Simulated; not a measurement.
**C2H6LiN (SMILES [Li][N](C)C): revPBE/def2-SVPD**

What is the vertical electron affinity of C2H6LiN at revPBE/def2-SVPD? 

Program for the calculation: unnamed code.

46 further runs of the same task are left out: 2 that didn't finish, 44 set aside as unsound or not needed. Runs told in other sessions of the task aren't counted.

**1. The structure to begin with**

C2H6LiN: 10 atoms, total charge 0, spin state singlet. As SMILES, `[Li][N](C)C`. The shape is that of a PBE0-D4/def2-TZVP optimisation.

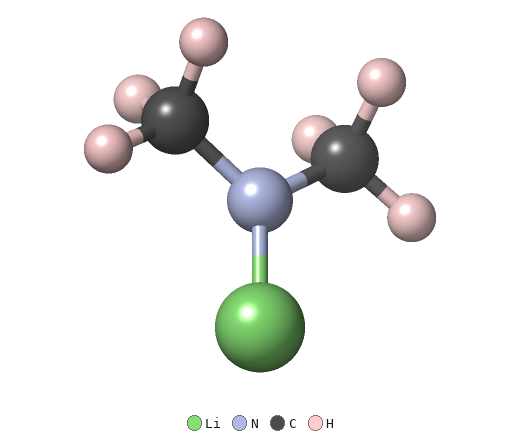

The structure, seen from a chosen angle (lithium green, nitrogen light blue, carbon dark grey, hydrogen pink).

**2. A single-point energy at revPBE/def2-SVPD**

job.yaml reads:

```yaml
crystal:
  periodic: [false, false, false]
  atoms:
    - {symbol: Li, position_ang: [-1.785100, -0.986400, -1.208700]}
    - {symbol: N, position_ang: [-0.474200, -0.268400, -0.324500]}
    - {symbol: C, position_ang: [0.116700, 1.006300, -0.604200]}
    - {symbol: C, position_ang: [0.189400, -0.858100, 0.800000]}
    - {symbol: H, position_ang: [-0.364300, 1.495300, -1.462000]}
    - {symbol: H, position_ang: [0.043400, 1.715300, 0.245400]}
    - {symbol: H, position_ang: [1.197800, 0.941500, -0.843100]}
    - {symbol: H, position_ang: [-0.234300, -1.840000, 1.050100]}
    - {symbol: H, position_ang: [0.119600, -0.240700, 1.718700]}
    - {symbol: H, position_ang: [1.274100, -1.015900, 0.631200]}
basis:
  gaussian: {orbitals: def2-SVPD}
hamiltonian: {xc: {name: revPBE}}
accuracy: high
output: {orbitals: {seedname: orbitals}}
```

Launch:

```sh
$ dft run job.yaml --threads 1 --pin off --max-ram 2610MiB --events-out events.jsonl --progress --plain --runs-dir runs
```

The log of the run:

```text
Warning: RAYON_NUM_THREADS=1 ignored (pool sized by the plan → 1); use --threads N
Functional definition: revPBE
  name "revPBE"
  parameter kappa = 1.245
  parameter beta = 0.06672455060314922
  exchange = pbe_x(kappa = kappa, mu = beta*pi^2/3)
  correlation = pbe_c(beta = beta)
2604 factors; integrals over basis functions are off by at most 3.3e-9 eV
mean field evaluation 1: about -3848.2732 eV, gradient 7.4e1 eV
mean field evaluation 2: about -3680.1120 eV, gradient 2.0e2 eV
mean field evaluation 4: about -3860.3372 eV, gradient 3.2e1 eV
mean field evaluation 8: about -3862.3725 eV, gradient 1.8e-1 eV
mean field evaluation 16: about -3862.3726 eV, gradient 6.2e-6 eV
mean field -3862.37257666 eV, -141.9395741821 hartree, gradient 8.1e-8 eV, S^2 0.000000; 1 other end points of the search recorded, 0 dependent functions left out
reference -3862.37258412 eV, -141.9395744563 hartree; 14, 14 occupied and 106, 106 virtual orbitals, 2604 factors
Total energy: -3862.37258412 eV, -141.9395744563 hartree
```

Run time: 12 s. Hardware: 1 thread of Arm Neoverse V1, shared host; peak memory 0.39 GiB.

**3. The doublet anion, same level**

job.yaml reads:

```yaml
crystal:
  periodic: [false, false, false]
  atoms:
    - symbol: Li
      position_ang: [-1.785100, -0.986400, -1.208700]
    - symbol: N
      position_ang: [-0.474200, -0.268400, -0.324500]
    - symbol: C
      position_ang: [0.116700, 1.006300, -0.604200]
    - symbol: C
      position_ang: [0.189400, -0.858100, 0.800000]
    - symbol: H
      position_ang: [-0.364300, 1.495300, -1.462000]
    - symbol: H
      position_ang: [0.043400, 1.715300, 0.245400]
    - symbol: H
      position_ang: [1.197800, 0.941500, -0.843100]
    - symbol: H
      position_ang: [-0.234300, -1.840000, 1.050100]
    - symbol: H
      position_ang: [0.119600, -0.240700, 1.718700]
    - symbol: H
      position_ang: [1.274100, -1.015900, 0.631200]
basis:
  gaussian:
    orbitals: def2-SVPD
total_charge: -1
magnetization:
  spin_polarized: true
  initial_magnetization: 1
hamiltonian:
  xc: {name: revPBE}
accuracy: high
output: {orbitals: {seedname: orbitals}}
```

Launch:

```sh
$ dft run job.yaml --threads 1 --pin off --max-ram 2610MiB --events-out events.jsonl --progress --plain --runs-dir runs
```

The log of the run:

```text
Warning: RAYON_NUM_THREADS=1 ignored (pool sized by the plan → 1); use --threads N
Functional definition: revPBE
  name "revPBE"
  parameter kappa = 1.245
  parameter beta = 0.06672455060314922
  exchange = pbe_x(kappa = kappa, mu = beta*pi^2/3)
  correlation = pbe_c(beta = beta)
2605 factors; integrals over basis functions are off by at most 3.3e-9 eV
mean field evaluation 1: about -3859.2042 eV, gradient 2.6e1 eV
mean field evaluation 2: about -3812.9157 eV, gradient 8.0e1 eV
mean field evaluation 4: about -3862.6100 eV, gradient 4.6e0 eV
mean field evaluation 8: about -3862.7322 eV, gradient 8.4e-2 eV
mean field evaluation 16: about -3862.7324 eV, gradient 3.9e-5 eV
mean field evaluation 32: about -3860.8873 eV, gradient 4.9e0 eV
mean field -3862.73236032 eV, -141.9527959877 hartree, gradient 4.9e-8 eV, S^2 0.750539; 3 other end points of the search recorded, 0 dependent functions left out
reference -3862.73236781 eV, -141.9527962632 hartree; 15, 14 occupied and 105, 106 virtual orbitals, 2605 factors
Total energy: -3862.73236781 eV, -141.9527962632 hartree
```

Run time: 35 s. Hardware: 1 thread of Arm Neoverse V1, shared host; peak memory 0.52 GiB.

**4. Summary of results**

Level: revPBE/def2-SVPD.

```
                                         quantity          value
                    singlet C2H6LiN: total energy  -141.93957 Eh
                     singlet C2H6LiN: HOMO energy       -2.95 eV
                     singlet C2H6LiN: LUMO energy       -1.68 eV
                   singlet C2H6LiN: HOMO–LUMO gap        1.27 eV
                      doublet anion: total energy  -141.95280 Eh
doublet anion: HOMO energy (highest over α and β)        1.38 eV
 doublet anion: LUMO energy (lowest over α and β)        2.31 eV
                              doublet anion: ⟨S²⟩          0.751
vertical electron affinity (to the doublet anion)       0.360 eV
```

What this shows: At fixed nuclei the extra electron is bound by 0.36 eV (8.3 kcal/mol). The HOMO (doublet anion) lies at positive energy, 1.38 eV, from the functional's self-interaction, a short basis or an electron that isn't bound; only total energies against the neutral tell.
